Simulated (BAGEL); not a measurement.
# CH4S2Si (SMILES CS[Si]S): RI-MP2/cc-pVDZ (density fitting with qzvpp-jkfit)

Aim: the energy change on altering one bond length of CH4S2Si at RI-MP2/cc-pVDZ (density fitting with qzvpp-jkfit), from 2 runs. 

The results are computed with BAGEL 1.2.2.

2 further runs of the same task are left out: 2 set aside as unsound or not needed.

## Step 1: The structure to begin with

CH4S2Si: 8 atoms, total charge 0, spin state singlet. SMILES: `CS[Si]S`. The shape is that of a PBE0-D4/def2-TZVP optimisation. This is a higher conformer, about 8 kJ/mol above the lowest found by a separate search.

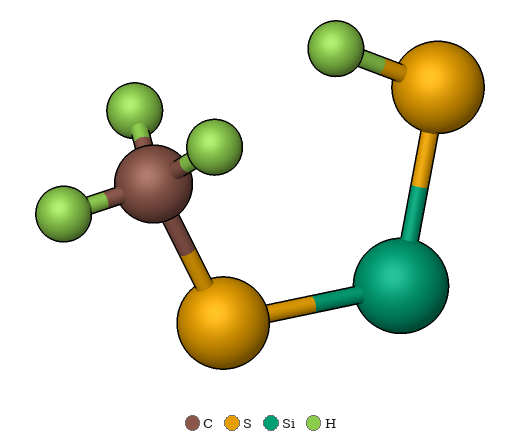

The structure, seen from a chosen angle (carbon brown, sulfur amber, silicon teal, hydrogen green).

## Step 2: The energy at RI-MP2/cc-pVDZ (density fitting with qzvpp-jkfit)

The input, mp2.json:

```json
{ "bagel" : [

{
  "title" : "molecule",
  "basis" : "cc-pvdz.json",
  "df_basis" : "qzvpp-jkfit",
  "angstrom" : true,
  "geometry" : [
    { "atom" : "C", "xyz" : [   -0.071800,    1.051200,   -0.291200 ] },
    { "atom" : "S", "xyz" : [    0.162900,    0.625600,    1.450300 ] },
    { "atom" : "Si", "xyz" : [    0.299000,   -1.470800,    1.791100 ] },
    { "atom" : "S", "xyz" : [    0.104000,   -2.397700,   -0.136100 ] },
    { "atom" : "H", "xyz" : [   -0.129800,    2.138200,   -0.344500 ] },
    { "atom" : "H", "xyz" : [   -1.002100,    0.630000,   -0.672400 ] },
    { "atom" : "H", "xyz" : [    0.773400,    0.714000,   -0.891300 ] },
    { "atom" : "H", "xyz" : [   -0.043300,   -1.347400,   -0.961600 ] }
  ]
},
{ "title" : "hf" },
{ "title" : "mp2", "ncore" : 16 }

]}
```

The basis set cc-pVDZ is read from a file made from the Basis Set Exchange's data (not shown).

Run with:

```console
BAGEL_NUM_THREADS=1 BAGEL mp2.json > mp2.out
```

What it wrote:

```text
* using 1 threads per process

  ===============================================================
  ===============================================================

  *** Geometry ***

  { "atom" : "C", "xyz" : [     -0.135682,      1.986480,     -0.550288 ] },
  { "atom" : "S", "xyz" : [      0.307836,      1.182213,      2.740670 ] },
  { "atom" : "Si", "xyz" : [      0.565028,     -2.779409,      3.384688 ] },
  { "atom" : "S", "xyz" : [      0.196532,     -4.530996,     -0.257192 ] },
  { "atom" : "H", "xyz" : [     -0.245286,      4.040612,     -0.651011 ] },
  { "atom" : "H", "xyz" : [     -1.893695,      1.190527,     -1.270652 ] },
  { "atom" : "H", "xyz" : [      1.461514,      1.349264,     -1.684313 ] },
  { "atom" : "H", "xyz" : [     -0.081825,     -2.546217,     -1.817161 ] },

  Number of auxiliary basis functions:      531

  Since a DF basis is specified, we compute 2- and 3-index integrals:
    o Being stored without compression. Storage requirement is 0.033 GB

  Number of basis functions:       88
  Number of electrons      :       56

    * METHOD: MOLECULE                             0.43

  *** RHF ***

  === Nuclear Repulsion ===
   253.6936813559

      * DIIS with orbital gradients will be used.

  === RHF iteration (cc-pvdz.json) ===
      0      -1124.13685459          0.00884437           0.14
      1      -1124.20709835          0.00359161           0.11
      2      -1124.21616083          0.00133793           0.09
      3      -1124.21796848          0.00024941           0.07
      4      -1124.21806135          0.00008929           0.07
      5      -1124.21808033          0.00003171           0.07
      6      -1124.21808284          0.00001003           0.09
      7      -1124.21808308          0.00000342           0.12
      8      -1124.21808310          0.00000080           0.12
      9      -1124.21808311          0.00000023           0.10
     10      -1124.21808311          0.00000009           0.10
     11      -1124.21808311          0.00000004           0.10
     12      -1124.21808311          0.00000001           0.12
     13      -1124.21808311          0.00000000           0.11
    * SCF iteration converged.

    * Permanent dipole moment:
           (    0.122431,    -0.581285,     0.781078) a.u.

    * METHOD: HF                                   1.70

  *** RHF ***

  === Nuclear Repulsion ===
   253.6936813559

      * DIIS with orbital gradients will be used.

  === RHF iteration (cc-pvdz.json) ===
      0      -1124.21808311          0.00000000           0.13
    * SCF iteration converged.

    * Permanent dipole moment:
           (    0.122431,    -0.581285,     0.781078) a.u.

  === DF-MP2 calculation ===

    * freezing 16 orbitals
    * 3-index integral transformation done
    * assembly done

      MP2 correlation energy:   -0.4936540021      0.05

      MP2 total energy:       -1124.7117371076

    * METHOD: MP2                                  0.33

  ===============================================================
```

Run time: 2.7 s. Hardware: 1 thread of Intel Xeon 6975P-C (Granite Rapids), shared host; peak memory 0.15 GiB.

## Step 3: The distorted shape, same level

The input, calc.json:

```json
{ "bagel" : [

{
  "title" : "molecule",
  "basis" : "cc-pvdz.json",
  "df_basis" : "qzvpp-jkfit",
  "angstrom" : "true",
  "geometry" : [
    { "atom" : "C", "xyz" : [    0.393388,    1.261817,   -0.100585 ] },
    { "atom" : "S", "xyz" : [    0.628088,    0.836217,    1.640915 ] },
    { "atom" : "Si", "xyz" : [    0.764188,   -1.260183,    1.981715 ] },
    { "atom" : "S", "xyz" : [    0.569188,   -2.187083,    0.054515 ] },
    { "atom" : "H", "xyz" : [    0.335388,    2.348817,   -0.153885 ] },
    { "atom" : "H", "xyz" : [   -1.002100,    0.630000,   -0.672400 ] },
    { "atom" : "H", "xyz" : [    1.238588,    0.924617,   -0.700685 ] },
    { "atom" : "H", "xyz" : [    0.421888,   -1.136783,   -0.770985 ] }
  ]
},
{ "title" : "hf" },
{ "title" : "mp2", "ncore" : 16 }

]}
```

The basis set cc-pVDZ is read from a file made from the Basis Set Exchange's data (not shown).

Run with:

```console
BAGEL_NUM_THREADS=1 BAGEL calc.json > calc.out
```

What it wrote:

```text
* using 1 threads per process

  ===============================================================
  ===============================================================

  *** Geometry ***

  { "atom" : "C", "xyz" : [      0.743396,      2.384489,     -0.190078 ] },
  { "atom" : "S", "xyz" : [      1.186914,      1.580221,      3.100880 ] },
  { "atom" : "Si", "xyz" : [      1.444106,     -2.381401,      3.744899 ] },
  { "atom" : "S", "xyz" : [      1.075609,     -4.132988,      0.103018 ] },
  { "atom" : "H", "xyz" : [      0.633791,      4.438621,     -0.290801 ] },
  { "atom" : "H", "xyz" : [     -1.893695,      1.190527,     -1.270652 ] },
  { "atom" : "H", "xyz" : [      2.340592,      1.747273,     -1.324103 ] },
  { "atom" : "H", "xyz" : [      0.797253,     -2.148209,     -1.456950 ] },

  Number of auxiliary basis functions:      531

  Since a DF basis is specified, we compute 2- and 3-index integrals:
    o Being stored without compression. Storage requirement is 0.033 GB

  Number of basis functions:       88
  Number of electrons      :       56

    * METHOD: MOLECULE                             0.34

  *** RHF ***

  === Nuclear Repulsion ===
   251.9259096777

      * DIIS with orbital gradients will be used.

  === RHF iteration (cc-pvdz.json) ===
      0      -1124.05764826          0.00779718           0.07
      1      -1124.12339184          0.00337363           0.07
      2      -1124.13210633          0.00139087           0.07
      3      -1124.13415524          0.00029877           0.07
      4      -1124.13428183          0.00010754           0.10
      5      -1124.13430844          0.00003458           0.14
      6      -1124.13431171          0.00001130           0.12
      7      -1124.13431200          0.00000387           0.13
      8      -1124.13431204          0.00000100           0.12
      9      -1124.13431204          0.00000032           0.13
     10      -1124.13431204          0.00000012           0.13
     11      -1124.13431204          0.00000005           0.13
     12      -1124.13431204          0.00000001           0.13
     13      -1124.13431204          0.00000001           0.12
    * SCF iteration converged.

    * Permanent dipole moment:
           (   -0.066013,    -0.583059,     0.625144) a.u.

    * METHOD: HF                                   1.69

  *** RHF ***

  === Nuclear Repulsion ===
   251.9259096777

      * DIIS with orbital gradients will be used.

  === RHF iteration (cc-pvdz.json) ===
      0      -1124.13431204          0.00000000           0.13
    * SCF iteration converged.

    * Permanent dipole moment:
           (   -0.066013,    -0.583059,     0.625144) a.u.

  === DF-MP2 calculation ===

    * freezing 16 orbitals
    * 3-index integral transformation done
    * assembly done

      MP2 correlation energy:   -0.5029998024      0.05

      MP2 total energy:       -1124.6373118389

    * METHOD: MP2                                  0.33

  ===============================================================
```

It took 2.6 s on 1 thread of Intel Xeon 6975P-C (Granite Rapids), shared host; peak memory 0.15 GiB.

## Step 4: Summary of results

At RI-MP2/cc-pVDZ (density fitting with qzvpp-jkfit), 16 core orbitals frozen:

| quantity | value |
| --- | --- |
| first shape: total energy | -1124.71174 Eh |
| first shape: correlation energy (16 core orbitals frozen) | -493.7 mEh |
| distorted shape: total energy | -1124.63731 Eh |
| distorted shape: correlation energy (16 core orbitals frozen) | -503.0 mEh |
| energy change with the C1–H6 bond stretched from 1.090 to 1.635 Å | 2.025 eV |

**Reading.** One bond (distorted shape) is far stretched, which a spin-restricted single reference describes badly; perturbation theory on it can break down and give far too much correlation. With the C1–H6 bond stretched from 1.090 to 1.635 Å the energy rises by 2.03 eV (47 kcal/mol). The first shape isn't relaxed at this level, so the change isn't measured from a minimum. A restricted reference can't describe the breaking bond well at this length.
